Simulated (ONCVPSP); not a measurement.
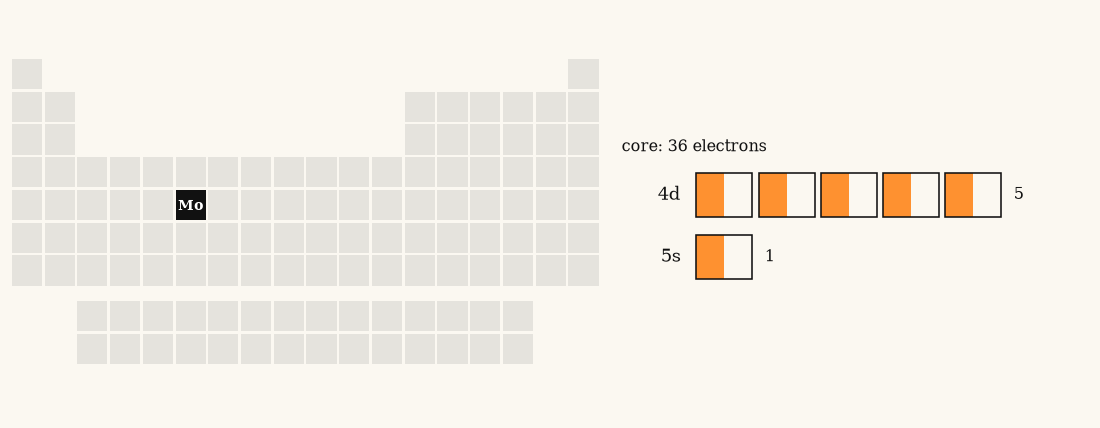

Fig. 1: Left, the place of molybdenum in the periodic table; right, the valence shells of the reference configuration: a box for each of the 2l + 1 orbitals, shaded by the share of the shell that is filled, with the electron count at the right.

# Pseudopotential generation: Mo (part 1 of 2)

- system: molybdenum (Mo, Z = 42), core [Kr], reference valence 4d5 5s1, valence charge 6.
- method: ONCV potential, PBE, fully relativistic, made with ONCVPSP 4.0.1

### Input file
```
# ATOM AND REFERENCE CONFIGURATION
# atsym  z   nc   nv     iexc    psfile
  Mo 42.00    8    2        4      upf
#
#   n    l    f
    1    0    2.00
    2    0    2.00
    2    1    6.00
    3    0    2.00
    3    1    6.00
    3    2   10.00
    4    0    2.00
    4    1    6.00
    4    2    5.00
    5    0    1.00
#
# PSEUDOPOTENTIAL AND OPTIMIZATION
# lmax
    2
#
#   l,   rc,      ep,       ncon, nbas, qcut
    0    3.25    0.00    3    6    2.60
    1    2.50    0.08    4    7    3.20
    2    2.00    0.00    4    8    8.80
#
# LOCAL POTENTIAL
# lloc, lpopt,  rc(5),   dvloc0
    4    5    1.25    0.00
#
# VANDERBILT-KLEINMAN-BYLANDER PROJECTORs
# l, nproj, debl
    0    2    0.40
    1    2    1.70
    2    2    3.40
#
# MODEL CORE CHARGE
# icmod, fcfact, rcfact
    1    0.45    0.00
#
# LOG DERIVATIVE ANALYSIS
# epsh1, epsh2, depsh
   -2.00    5.00    0.02
#
# OUTPUT GRID
# rlmax, drl
    6.00    0.01
#
# TEST CONFIGURATIONS
# ncnf
    4
# nvcnf
#   n    l    f
    2
    4    2    5.00
    5    0    0.00
#
    2
    4    2    4.00
    5    0    0.00
#
    2
    4    2    3.00
    5    0    0.00
#
    3
    4    2    4.00
    5    0    1.00
    5    1    1.00
#
```

Command:
```bash
oncvpspr.x < Mo.dat > Mo.out
```

### Log (extracts)
```
ONCVPSP  (Optimized Norm-Conservinng Vanderbilt PSeudopotential)
relativistic version 4.0.1

#   n    l    f        energy (Ha)
    1    0    2.00    -7.2811972D+02
    2    0    2.00    -1.0281411D+02
    2    1    6.00    -9.0664646D+01    -9.4580721D+01
    3    0    2.00    -1.7501427D+01
    3    1    6.00    -1.3724076D+01    -1.4368806D+01
    3    2   10.00    -8.0659938D+00    -8.1880527D+00
    4    0    2.00    -2.3635524D+00
    4    1    6.00    -1.3849074D+00    -1.4761221D+00
    4    2    5.00    -1.3499471D-01    -1.4248651D-01
    5    0    1.00    -1.5018118D-01

Reference configufation results
  iterations    29
  all-electron total energy (Ha)   -4.04920217D+03

Begin loop to  construct optimized pseudo wave functions
and semi-local pseudopoentials for all angular momenta

   Wellstate for l =  0  n =  6 kap= -1
     eigenvalue =   0.2498
     asymptotic potential =   0.7498
     half-point radius =  7.3784

Calculating optimized projector #   1

 for l=   0

    Fraction of norm inside rc  0.457584
    Optimizing pswf for qcut=   2.60 a_B^-1,  ecut=   3.37 Ha
    Residual kinetic energy error=  4.12D-05 Ha

    Energy error per electron        Cutoff
         Ha          eV             Ha
         0.01000     0.27211        1.36
         0.00100     0.02721        2.30
         0.00010     0.00272        3.06
         0.00001     0.00027        7.70

Calculating optimized projector #   2

 for l=   0

    Fraction of norm inside rc  0.229213
    Optimizing pswf for qcut=   2.60 a_B^-1,  ecut=   3.37 Ha
    Residual kinetic energy error=  1.14D-04 Ha

    Energy error per electron        Cutoff
         Ha          eV             Ha
         0.01000     0.27211        1.74
         0.00100     0.02721        2.60
         0.00010     0.00272        3.80
         0.00001     0.00027        7.16

   Wellstate for l =  1  n =  5 kap= -2
     eigenvalue =   0.0800
     asymptotic potential =   0.5800
     half-point radius =  5.1943

   Wellstate for l =  1  n =  7 kap= -2
     eigenvalue =   1.7800
     asymptotic potential =   2.2800
     half-point radius =  5.1501

Calculating optimized projector #   1

 for l=   1

    Fraction of norm inside rc  0.161007
    Optimizing pswf for qcut=   3.19 a_B^-1,  ecut=   5.10 Ha
    Residual kinetic energy error=  4.01D-03 Ha

    Energy error per electron        Cutoff
         Ha          eV             Ha
         0.01000     0.27211        1.48
         0.00100     0.02721       18.14
         0.00010     0.00272       23.54
         0.00001     0.00027       33.78

Calculating optimized projector #   2

 for l=   1

    Fraction of norm inside rc  0.161987
    Optimizing pswf for qcut=   3.19 a_B^-1,  ecut=   5.10 Ha
    Residual kinetic energy error=  4.71D-02 Ha

    Energy error per electron        Cutoff
         Ha          eV             Ha
         0.01000     0.27211        7.55
         0.00100     0.02721       26.67
         0.00010     0.00272       32.96
         0.00001     0.00027       43.25

   Wellstate for l =  1  n =  5 kap=  1
     eigenvalue =   0.0800

   Wellstate for l =  1  n =  7 kap=  1
     eigenvalue =   1.7698

Calculating optimized projector #   1

 for l=   1

    Fraction of norm inside rc  0.172858
    Optimizing pswf for qcut=   3.19 a_B^-1,  ecut=   5.10 Ha
    Residual kinetic energy error=  2.66D-03 Ha

    Energy error per electron        Cutoff
         Ha          eV             Ha
         0.01000     0.27211        1.07
         0.00100     0.02721       13.48
         0.00010     0.00272       22.96
         0.00001     0.00027       32.51

Calculating optimized projector #   2

 for l=   1

    Fraction of norm inside rc  0.162649
    Optimizing pswf for qcut=   3.19 a_B^-1,  ecut=   5.10 Ha
    Residual kinetic energy error=  5.55D-02 Ha

    Energy error per electron        Cutoff
         Ha          eV             Ha
         0.01000     0.27211        7.77
         0.00100     0.02721       26.48
         0.00010     0.00272       32.88
         0.00001     0.00027       42.99

   Wellstate for l =  2  n =  6 kap= -3
     eigenvalue =   3.2650
     asymptotic potential =   3.7650
     half-point radius =  3.1603

Calculating optimized projector #   1

 for l=   2

    Fraction of norm inside rc  0.596107
    Optimizing pswf for qcut=   8.80 a_B^-1,  ecut=  38.73 Ha
    Residual kinetic energy error=  5.53D-09 Ha

    Energy error per electron        Cutoff
         Ha          eV             Ha
         0.01000     0.27211       14.61
         0.00100     0.02721       19.97
         0.00010     0.00272       24.74
         0.00001     0.00027       28.73

Calculating optimized projector #   2

 for l=   2

    Fraction of norm inside rc  0.222560
    Optimizing pswf for qcut=   8.80 a_B^-1,  ecut=  38.73 Ha
    Residual kinetic energy error=  2.73D-07 Ha

    Energy error per electron        Cutoff
         Ha          eV             Ha
         0.01000     0.27211       18.47
         0.00100     0.02721       23.12
         0.00010     0.00272       27.54
         0.00001     0.00027       32.22

   Wellstate for l =  2  n =  6 kap=  2
     eigenvalue =   3.2575

Calculating optimized projector #   1

 for l=   2

    Fraction of norm inside rc  0.608040
    Optimizing pswf for qcut=   8.80 a_B^-1,  ecut=  38.73 Ha
    Residual kinetic energy error=  5.38D-09 Ha

    Energy error per electron        Cutoff
         Ha          eV             Ha
         0.01000     0.27211       14.85
         0.00100     0.02721       20.20
         0.00010     0.00272       24.94
         0.00001     0.00027       28.90

Calculating optimized projector #   2

 for l=   2

    Fraction of norm inside rc  0.225019
    Optimizing pswf for qcut=   8.80 a_B^-1,  ecut=  38.73 Ha
    Residual kinetic energy error=  2.89D-07 Ha

    Energy error per electron        Cutoff
         Ha          eV             Ha
         0.01000     0.27211       18.62
         0.00100     0.02721       23.32
         0.00010     0.00272       27.78
         0.00001     0.00027       32.39

Construct Vanderbilt / Kleinmman-Bylander projectors

B matrix Hermiticity error, ll=  0  kap= -1
   1   2    1.2074D-05

  Orthonormal projector coefficients  4.4474E+00  2.4302E-01

B matrix Hermiticity error, ll=  1  kap= -2
   1   2   -6.6826D-05

  Orthonormal projector coefficients  1.7878E+01  2.1753E+00

B matrix Hermiticity error, ll=  1  kap=  1
   1   2   -6.7992D-05

  Orthonormal projector coefficients  1.8953E+01  2.1613E+00

B matrix Hermiticity error, ll=  2  kap= -3
   1   2   -2.4238D-04

  Orthonormal projector coefficients  2.7319E+00  5.0637E-01

B matrix Hermiticity error, ll=  2  kap=  2
   1   2   -2.4638D-04

  Orthonormal projector coefficients  2.7448E+00  5.1748E-01

 Orthonormal scalar projector coefficients, l =  1
  1.8215E+01  2.1727E+00  1.8154E-02  8.2001E-04

 Orthonormal spin-orbit projector coefficients, l =  1
 -1.2946E+00  5.9263E-01 -5.8134E-02  5.2837E-02

 Orthonormal scalar projector coefficients, l =  2
  2.7364E+00  5.1124E-01  2.5991E-04  1.7966E-06

 Orthonormal spin-orbit projector coefficients, l =  2
 -3.9669E-02  2.5494E-02  4.6244E-03 -6.2081E-05

Model core correction analysis
  based on d2Exc/dn_idn_j

d2excae - all-electron derivatives

   -1.444282D-02   -6.045979D-03
   -6.483820D-03   -8.644115D-03

d2excps - pseudofunction derivatives with no core correction

   -3.103774D-02   -9.269826D-03
   -9.943985D-03   -1.176522D-02

rms 2nd derivative error    8.767821E-03

Polynomial model core charge

d2excps - pseudofunction derivatives with core correction

   -1.882077D-02   -7.951041D-03
   -8.536806D-03   -1.065419D-02

rms 2nd derivative error    2.786166E-03

Pseudoatom total energy   -7.938197

Diagnostic tests using Vanderbilt-Kleinman-Bylander pseudopotentials
  relativistic with J = L +/- 1/2 projectors

   l  kap   rcore       rmatch      e in        delta e    norm test   slope test

   0  -1   3.2605762   3.3595744  -0.1501812   0.0000061   1.0000226   1.0001689
   0  -1   3.2605762   3.3595744   0.2498188   0.0000068   1.0000778   1.0000778

   1  -2   2.5060124   2.5821003   0.0800000   0.0000021   1.0001562   1.0001562
   1   1   2.5060124   2.5821003   0.0698075   0.0000027   1.0001506   1.0001506
run_diag_r: lschvkbbe ERROR   2   1  -2  60  1.78000000E+00  1.55200000E+00
   1  -2   2.5060124   2.5821003   1.7800000  -0.2280000   0.0943298   0.1878167
run_diag_r: lschvkbbe ERROR   2   1   1  60  1.76683387E+00  1.54015048E+00
   1   1   2.5060124   2.5821003   1.7668339  -0.2266834   0.0859703   0.1931940

   2  -3   2.0084357   2.0694161  -0.1349947  -0.0000015   1.0000378   1.0000580
   2   2   2.0084357   2.0694161  -0.1424865   0.0000035   1.0000429   1.0000333
   2  -3   2.0084357   2.0694161   3.2650053   0.0000657   1.0001460   1.0001460
   2   2   2.0084357   2.0694161   3.2582522   0.0000674   1.0001463   1.0001463

Diagnostic tests using Vanderbilt-Kleinman-Bylander pseudopotentials
  relativistic with scalar and spin-orbit non-local projectors

   l  kap   rcore       rmatch      e in        delta e    norm test   slope test

   0  -1   3.2605762   3.3595744  -0.1501812   0.0000061   1.0000226   1.0001689
   0  -1   3.2605762   3.3595744   0.2498188   0.0000068   1.0000778   1.0000778

   1  -2   2.5060124   2.5821003   0.0800000  -0.0005550   1.0005688   1.0005688
   1   1   2.5060124   2.5821003   0.0698075  -0.0005644   1.0005915   1.0005915
run_diag_r: lschvkbbe ERROR   2   1  -2  60  1.78000000E+00  1.55200000E+00
   1  -2   2.5060124   2.5821003   1.7800000  -0.2280000   0.0946003   0.1871065
run_diag_r: lschvkbbe ERROR   2   1   1  60  1.76683387E+00  1.54015048E+00
   1   1   2.5060124   2.5821003   1.7668339  -0.2266834   0.0863489   0.1925128

   2  -3   2.0084357   2.0694161  -0.1349947  -0.0000431   1.0000374   0.9998574
   2   2   2.0084357   2.0694161  -0.1424865  -0.0000390   1.0000447   0.9998429
   2  -3   2.0084357   2.0694161   3.2650053   0.0000632   1.0001420   1.0001420
   2   2   2.0084357   2.0694161   3.2582522   0.0000653   1.0001428   1.0001428

Ghost test for J = L + 1/2

 Testing for bound ghosts
   n   l    E NL Schr. Eq   E Basis Diag.   E Cutoff

       0                       -5.296207     11.79  WARNING - GHOST(-)
   1   0       -0.150175       -0.149423     11.79

       1                       -0.785104     34.89  WARNING - GHOST(-)
   2   1       -0.037244       -0.002821     34.89

   3   2       -0.134996       -0.131382     85.35

 Testing for highly-localized positive-energy ghosts
       l    <radius>/rc     E Basis Diag.   E Cutoff

       1        0.598137       11.879420     34.89  WARNING - GHOST(+)

       1        0.435795       27.154380     34.89  WARNING - GHOST(+)

Ghost test for J = L - 1/2

 Testing for bound ghosts
   n   l    E NL Schr. Eq   E Basis Diag.   E Cutoff

       0                       -5.296207     11.79  WARNING - GHOST(-)
   1   0       -0.150175       -0.149423     11.79

       1                       -0.790089     34.89  WARNING - GHOST(-)
   2   1       -0.040648       -0.009180     34.89

   3   2       -0.142483       -0.139195     85.35

 Testing for highly-localized positive-energy ghosts
       l    <radius>/rc     E Basis Diag.   E Cutoff

       1        0.806513       12.797933     34.89  WARNING - GHOST(+)

       1        0.385183       28.127470     34.89  WARNING - GHOST(+)

Test configuration 0

   n   l kap    f        eae           eps        diff
   1   0  -1  2.0000 -728.11971771
   2   0  -1  2.0000 -102.81411169
   2   1  -2  4.0000  -90.66464609
   2   1   1  2.0000  -94.58072088
   3   0  -1  2.0000  -17.50142694
   3   1  -2  4.0000  -13.72407619
   3   1   1  2.0000  -14.36880617
   3   2  -3  6.0000   -8.06599381
   3   2   2  4.0000   -8.18805275
   4   0  -1  2.0000   -2.36355244
   4   1  -2  4.0000   -1.38490739
   4   1   1  2.0000   -1.47612212
   4   2  -3  3.0000   -0.13499471   -0.13499617   -1.46E-06
   4   2   2  2.0000   -0.14248651   -0.14248298    3.53E-06
   5   0  -1  1.0000   -0.15018118   -0.15017504    6.14E-06

    Total energies and differences
      AE_ref= -4.04920217E+03  AE_tst= -4.04920217E+03  dif=  0.00E+00
      PS_ref= -7.93819665E+00  PS_tst= -7.93819665E+00  dif= -2.66E-15
      PSP excitation error=  2.66E-15

Test configuration 1
```

(Continued in part 2.) Outcome of the run: generated, with a ghost state.

The ONCVPSP run behind this took 6.6 s (wall time) on one thread (processor not recorded).
